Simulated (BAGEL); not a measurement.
# C4H3S− (SMILES C#C/C=C/[S-]): HF/3-21G (density fitting with qzvpp-jkfit)

What is the energy change on altering one bond length of C4H3S− at HF/3-21G (density fitting with qzvpp-jkfit)? 

The calculation is run with BAGEL 1.2.2.

1 further run of the same task is left out (set aside as unsound or not needed). Runs told in other sessions of the task aren't counted.

### Step 1. The structure to begin with

C4H3S−: 8 atoms, total charge -1, spin state singlet. As SMILES, `C#C/C=C/[S-]`. The shape is that of a GFN2-xTB optimisation.

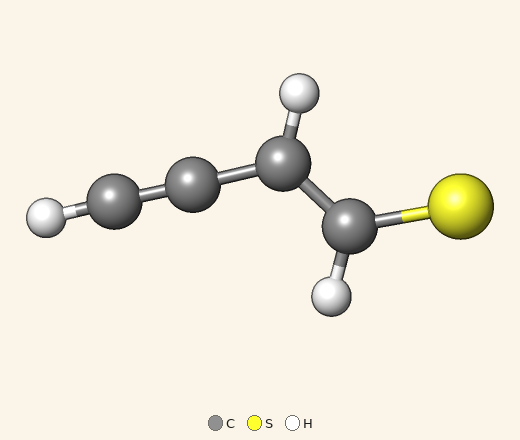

The structure, seen from a chosen angle (carbon grey, sulfur yellow, hydrogen white).

### Step 2. A single-point energy at HF/3-21G (density fitting with qzvpp-jkfit)

Contents of hf.json:

```json
{ "bagel": [

{
  "title": "molecule",
  "basis": "3-21g",
  "df_basis": "qzvpp-jkfit",
  "angstrom": true,
  "geometry": [
    { "atom": "C", "xyz": [   -0.507730,    0.863020,    1.935300 ] },
    { "atom": "C", "xyz": [   -0.007200,    0.432730,    0.923440 ] },
    { "atom": "C", "xyz": [    0.588850,   -0.040720,   -0.245210 ] },
    { "atom": "C", "xyz": [   -0.114170,   -0.609280,   -1.258350 ] },
    { "atom": "S", "xyz": [    0.529470,   -1.209480,   -2.703730 ] },
    { "atom": "H", "xyz": [   -0.957400,    1.202860,    2.821630 ] },
    { "atom": "H", "xyz": [    1.665360,    0.059110,   -0.327060 ] },
    { "atom": "H", "xyz": [   -1.197170,   -0.698240,   -1.146020 ] }
  ]
},
{
  "title": "hf",
  "charge": -1
},
{
  "title": "print",
  "file": "orbitals.molden",
  "orbitals": true
}

]}
```

Run with:

```sh
BAGEL_NUM_THREADS=1 BAGEL hf.json > hf.out
```

The program printed:

```text
* using 1 threads per process

  ===============================================================
  ===============================================================

  *** Geometry ***

  { "atom" : "C", "xyz" : [     -0.959471,      1.630871,      3.657187 ] },
  { "atom" : "C", "xyz" : [     -0.013606,      0.817741,      1.745049 ] },
  { "atom" : "C", "xyz" : [      1.112765,     -0.076950,     -0.463380 ] },
  { "atom" : "C", "xyz" : [     -0.215750,     -1.151372,     -2.377937 ] },
  { "atom" : "S", "xyz" : [      1.000553,     -2.285586,     -5.109309 ] },
  { "atom" : "H", "xyz" : [     -1.809224,      2.273076,      5.332108 ] },
  { "atom" : "H", "xyz" : [      3.147074,      0.111702,     -0.618054 ] },
  { "atom" : "H", "xyz" : [     -2.262323,     -1.319482,     -2.165664 ] },

  Number of auxiliary basis functions:      482

  Since a DF basis is specified, we compute 2- and 3-index integrals:
    o Being stored without compression. Storage requirement is 0.012 GB

  Number of basis functions:       55
  Number of electrons      :       43

    * METHOD: MOLECULE                             0.15

  *** RHF ***

  === Nuclear Repulsion ===
   162.8020644377

      * DIIS with orbital gradients will be used.

  === RHF iteration (3-21g) ===
      0       -547.78118931          0.01473799           0.03
      1       -547.86397905          0.00369764           0.03
      2       -547.86995240          0.00137599           0.03
      3       -547.87071135          0.00047687           0.03
      4       -547.87079756          0.00017673           0.03
      5       -547.87082218          0.00009173           0.03
      6       -547.87082615          0.00004428           0.03
      7       -547.87082786          0.00001361           0.03
      8       -547.87082806          0.00000671           0.03
      9       -547.87082811          0.00000346           0.03
     10       -547.87082813          0.00000113           0.03
     11       -547.87082813          0.00000060           0.03
     12       -547.87082813          0.00000016           0.03
     13       -547.87082813          0.00000006           0.03
     14       -547.87082813          0.00000003           0.03
     15       -547.87082813          0.00000001           0.03
     16       -547.87082813          0.00000001           0.03
    * SCF iteration converged.

    * Permanent dipole moment:
           (    0.522406,    -0.693944,    -1.651819) a.u.

    * METHOD: HF                                   0.64

    * METHOD: PRINT                                0.01

  ===============================================================
```

Run time: 1 s. Hardware: 1 thread of Arm Neoverse V2, shared host; peak memory 0.085 GiB.

### Step 3. The distorted shape

Contents of job.json:

```json
{ "bagel" : [

{
  "title" : "molecule",
  "basis" : "3-21g",
  "df_basis" : "qzvpp-jkfit",
  "angstrom" : true,
  "geometry" : [
    { "atom" : "C", "xyz" : [      -0.805737,       1.099731,       2.519590 ] },
    { "atom" : "C", "xyz" : [      -0.305207,       0.669441,       1.507730 ] },
    { "atom" : "C", "xyz" : [       0.588850,      -0.040720,      -0.245210 ] },
    { "atom" : "C", "xyz" : [      -0.114170,      -0.609280,      -1.258350 ] },
    { "atom" : "S", "xyz" : [       0.529470,      -1.209480,      -2.703730 ] },
    { "atom" : "H", "xyz" : [      -1.255407,       1.439571,       3.405920 ] },
    { "atom" : "H", "xyz" : [       1.665360,       0.059110,      -0.327060 ] },
    { "atom" : "H", "xyz" : [      -1.197170,      -0.698240,      -1.146020 ] }
  ]
},

{ "title" : "hf", "charge" : -1 },

{ "title" : "print", "file" : "orbitals.molden", "orbitals" : true }

]}
```

Run with:

```sh
BAGEL_NUM_THREADS=1 BAGEL job.json > job.out
```

The program printed:

```text
* using 1 threads per process

  ===============================================================
  ===============================================================

  *** Geometry ***

  { "atom" : "C", "xyz" : [     -1.522622,      2.078190,      4.761335 ] },
  { "atom" : "C", "xyz" : [     -0.576758,      1.265060,      2.849197 ] },
  { "atom" : "C", "xyz" : [      1.112765,     -0.076950,     -0.463380 ] },
  { "atom" : "C", "xyz" : [     -0.215750,     -1.151372,     -2.377937 ] },
  { "atom" : "S", "xyz" : [      1.000553,     -2.285586,     -5.109309 ] },
  { "atom" : "H", "xyz" : [     -2.372375,      2.720395,      6.436256 ] },
  { "atom" : "H", "xyz" : [      3.147074,      0.111702,     -0.618054 ] },
  { "atom" : "H", "xyz" : [     -2.262323,     -1.319482,     -2.165664 ] },

  Number of auxiliary basis functions:      482

  Since a DF basis is specified, we compute 2- and 3-index integrals:
    o Being stored without compression. Storage requirement is 0.012 GB

  Number of basis functions:       55
  Number of electrons      :       43

    * METHOD: MOLECULE                             0.15

  *** RHF ***

  === Nuclear Repulsion ===
   150.0564044395

      * DIIS with orbital gradients will be used.

  === RHF iteration (3-21g) ===
      0       -547.66994970          0.01439110           0.03
      1       -547.75107617          0.00524557           0.03
      2       -547.76029450          0.00260528           0.03
      3       -547.76288976          0.00089314           0.03
      4       -547.76320403          0.00032383           0.03
      5       -547.76326109          0.00014085           0.03
      6       -547.76327592          0.00005606           0.03
      7       -547.76327834          0.00001699           0.03
      8       -547.76327854          0.00000773           0.03
      9       -547.76327857          0.00000390           0.03
     10       -547.76327858          0.00000195           0.03
     11       -547.76327858          0.00000089           0.03
     12       -547.76327859          0.00000045           0.03
     13       -547.76327859          0.00000022           0.03
     14       -547.76327859          0.00000008           0.03
     15       -547.76327859          0.00000004           0.03
     16       -547.76327859          0.00000002           0.03
     17       -547.76327859          0.00000001           0.03
    * SCF iteration converged.

    * Permanent dipole moment:
           (    0.419214,    -0.586128,    -1.386055) a.u.

    * METHOD: HF                                   0.67

    * METHOD: PRINT                                0.01

  ===============================================================
```

It took 1.1 s on 1 thread of Arm Neoverse V2, shared host; peak memory 0.083 GiB.

### Step 4. Summary of results

At HF/3-21G (density fitting with qzvpp-jkfit):

| quantity | value |
| --- | --- |
| first shape: total energy | -547.87083 Eh |
| first shape: HOMO energy | -2.13 eV |
| first shape: LUMO energy | 8.36 eV |
| first shape: HOMO–LUMO gap (to an unbound level, set by the basis) | 10.49 eV |
| distorted shape: total energy | -547.76328 Eh |
| distorted shape: HOMO energy | -2.82 eV |
| distorted shape: LUMO energy | 8.20 eV |
| distorted shape: HOMO–LUMO gap (to an unbound level, set by the basis) | 11.02 eV |
| energy change with the C2–C3 bond stretched from 1.395 to 2.092 Å | 2.927 eV |

What this shows: With the C2–C3 bond stretched from 1.395 to 2.092 Å the energy rises by 2.93 eV (67 kcal/mol). The first shape isn't relaxed at this level, so the change isn't measured from a minimum.
